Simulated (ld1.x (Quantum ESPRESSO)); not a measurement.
**Ga: pseudopotential generation**

Gallium (Ga, Z = 31), core [Ar] 3d10, reference valence 4s2 4p0.5 (an ion of charge +0.5), valence charge 3. Level asked for: ultrasoft potential, LDA (PZ), fully relativistic, made with ld1.x (Quantum ESPRESSO) 7.5.

The input:
```
&input
   title='Ga', zed=31., rel=2, dft='PZ', iswitch=3,
   config='[Ar] 3d10 4s2 4p0.5', rel_dist='average',
   nld=3, rlderiv=2.95, eminld=-3.0, emaxld=5.0, deld=0.02
 /
 &inputp
   pseudotype=3, tm=.true., lloc=-1, rcloc=2.35,
   nlcc=.true., new_core_ps=.true.,
   which_augfun='PSQ', rmatch_augfun=0.85,
   file_pseudopw='Ga.UPF', file_wfcaegen='ae.wfc', file_wfcncgen='nc.wfc', file_beta='beta', file_chi='chi', file_wfcusgen='us.wfc'
 /
4
4S  1  0   2.00   0.00  1.20  1.55  0.0
4S  1  0   0.00   0.10  1.20  1.55  0.0
4P  2  1   0.50   0.00  1.95  2.70  0.0
4P  2  1   0.00   0.20  1.95  2.70  0.0
 &test
   configts(1)='4s2 4p0.5'
 /
```

Hardware: 1 CPU thread, shared host.

Command:
```bash
ld1.x < Ga.in > Ga.out
```

The program's output:
```
Program LD1 v.7.5
     --------------------------- All-electron run ----------------------------

     Ga
     dirac relativistic calculation

     atomic number is 31.00
     dft =PZ   lsd =0 sic =0 latt =0  beta=0.20 tr2=1.0E-14
     Exchange-correlation= PZ
                           (   1   1   0   0   0   0   0)
     mesh =1205 r(mesh) = 101.09016 a.u. xmin = -7.00 dx = 0.01250
     1 Ry =  13.60569312 eV, c = 137.03599908

     n l j   nl                  e(Ry)          e(Ha)          e(eV)
     Spin orbit split results
     1 0 0.5 1S 1( 2.00)      -750.5457      -375.2728    -10211.6940
     2 0 0.5 2S 1( 2.00)       -92.8624       -46.4312     -1263.4579
     2 1 0.5 2P 1( 2.00)       -82.3334       -41.1667     -1120.2025
     2 1 1.5 2P 1( 4.00)       -80.3051       -40.1526     -1092.6072
     3 0 0.5 3S 1( 2.00)       -11.1179        -5.5589      -151.2661
     3 1 0.5 3P 1( 2.00)        -7.7144        -3.8572      -104.9598
     3 1 1.5 3P 1( 4.00)        -7.4469        -3.7234      -101.3201
     3 2 1.5 3D 1( 4.00)        -1.7310        -0.8655       -23.5513
     3 2 2.5 3D 1( 6.00)        -1.6969        -0.8485       -23.0878
     4 0 0.5 4S 1( 2.00)        -0.9335        -0.4667       -12.7008
     4 1 0.5 4P 1( 0.17)        -0.4354        -0.2177        -5.9240
     4 1 1.5 4P 1( 0.33)        -0.4244        -0.2122        -5.7744
     Averaged results
     1 0     1S 1( 2.00)      -750.5457      -375.2728    -10211.6940
     2 0     2S 1( 2.00)       -92.8624       -46.4312     -1263.4579
     2 1     2P 1( 6.00)       -80.9812       -40.4906     -1101.8056
     3 0     3S 1( 2.00)       -11.1179        -5.5589      -151.2661
     3 1     3P 1( 6.00)        -7.5361        -3.7680      -102.5334
     3 2     3D 1(10.00)        -1.7105        -0.8553       -23.2732
     4 0     4S 1( 2.00)        -0.9335        -0.4667       -12.7008
     4 1     4P 1( 0.50)        -0.4281        -0.2140        -5.8243

     final scf error:  4.4E-15 reached in  24 iterations

     Etot =   -3882.242252 Ry,   -1941.121126 Ha,  -52820.596716 eV

     Ekin =    3957.858506 Ry,    1978.929253 Ha,   53849.408250 eV
     Encl =   -9364.945219 Ry,   -4682.472609 Ha, -127416.570759 eV
     Eh   =    1670.003426 Ry,     835.001713 Ha,   22721.554128 eV
     Exc  =    -145.158965 Ry,     -72.579483 Ha,   -1974.988336 eV

     normalization and overlap integrals

     s(1S/1S) =  1.000000  <r> =   0.0487  <r2> =    0.0032  r(max) =   0.0319
     s(2S/2S) =  1.000000  <r> =   0.2180  <r2> =    0.0561  r(max) =   0.1833
     s(2P/2P) =  1.000000  <r> =   0.1885  <r2> =    0.0436  r(max) =   0.1446
     s(2P/2P) =  1.000000  <r> =   0.1920  <r2> =    0.0452  r(max) =   0.1482
     s(3S/3S) =  1.000000  <r> =   0.6530  <r2> =    0.4929  r(max) =   0.5647
     s(3P/3P) =  1.000000  <r> =   0.6726  <r2> =    0.5343  r(max) =   0.5647
     s(3P/3P) =  1.000000  <r> =   0.6835  <r2> =    0.5518  r(max) =   0.5718
     s(3D/3D) =  1.000000  <r> =   0.8062  <r2> =    0.8522  r(max) =   0.5305
     s(3D/3D) =  1.000000  <r> =   0.8126  <r2> =    0.8665  r(max) =   0.5305
     s(4S/4S) =  1.000000  <r> =   2.2697  <r2> =    5.9562  r(max) =   1.8748
     s(4P/4P) =  1.000000  <r> =   3.0130  <r2> =   10.6990  r(max) =   2.3774
     s(4P/4P) =  1.000000  <r> =   3.0618  <r2> =   11.0424  r(max) =   2.4073

     ------------------------ End of All-electron run ------------------------

     --------------------- Generating US pseudopotential ---------------------

      Generating local potential from pseudized AE potential:
      Matching radius rcloc =   2.3500

      Local pseudo, rcloc= 2.377 Estimated cut-off energy=     4.19 Ry

      Computing core charge for nlcc:

       r > 1.55 : true rho core
      Core charge pseudized with two Bessel functions
      Integrated core pseudo-charge :   7.53

     Fully relativistic calculation: |psi|^2

     Wfc 4S LC norm =  0.99994512 SC norm =  0.00005354 missing  0.00000134

     Wfc 4P LC norm =  0.99996924 SC norm =  0.00003059 missing  0.00000018

     Wfc 4P LC norm =  0.99997016 SC norm =  0.00002649 missing  0.00000335
      Wfc-us  4S rcutus= 1.554  Estimated cut-off energy=    17.20 Ry
      Wfc-us  4S rcutus= 1.554  Estimated cut-off energy=    18.42 Ry
      Wfc-us  4P rcutus= 2.694  Estimated cut-off energy=    10.51 Ry
      Wfc-us  4P rcutus= 2.694  Estimated cut-off energy=    10.48 Ry
      Wfc-us  4P rcutus= 2.694  Estimated cut-off energy=    12.30 Ry
      Wfc-us  4P rcutus= 2.694  Estimated cut-off energy=    12.17 Ry

     Q pseudized with Bessel functions
     Expected ecutrho=     417.3569 due to l1=  0   l2=  1

 %%%%%%%%%%%%%%%%%%%%%%%%%%%%%%%%%%%%%%%%%%%%%%%%%%%%%%%%%%%%%%%%%%%%%%%%%%%%%%
     Error in routine chargeps (1):
     negative rho
 %%%%%%%%%%%%%%%%%%%%%%%%%%%%%%%%%%%%%%%%%%%%%%%%%%%%%%%%%%%%%%%%%%%%%%%%%%%%%%

     stopping ...
```

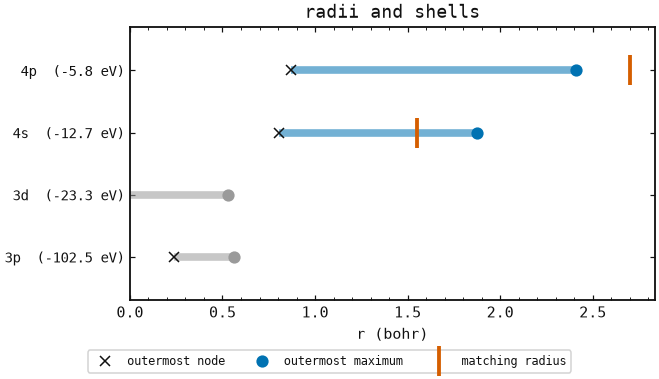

**Figure 1.** Outer shells of the all-electron reference atom: each bar runs from the outermost node (or the nucleus) to the outermost maximum of u(r); the tick is the radius chosen for the pseudo-wave. Shells without a tick have no pseudo-wave of their own. Levels, nodes and maxima are from ld1.x, scalar-relativistic.

- Radii against the shells: 4s: 1.55 bohr, between node and maximum; 4p: 2.70 bohr, outside the maximum.

What the run reported:

- outcome: ended with an error
- wall time: 0.81 s

What went wrong:

The generator stopped with the message “chargeps: negative rho”. In words: the spherical valence density built from the smooth waves and the augmentation charge turned negative at some radius.
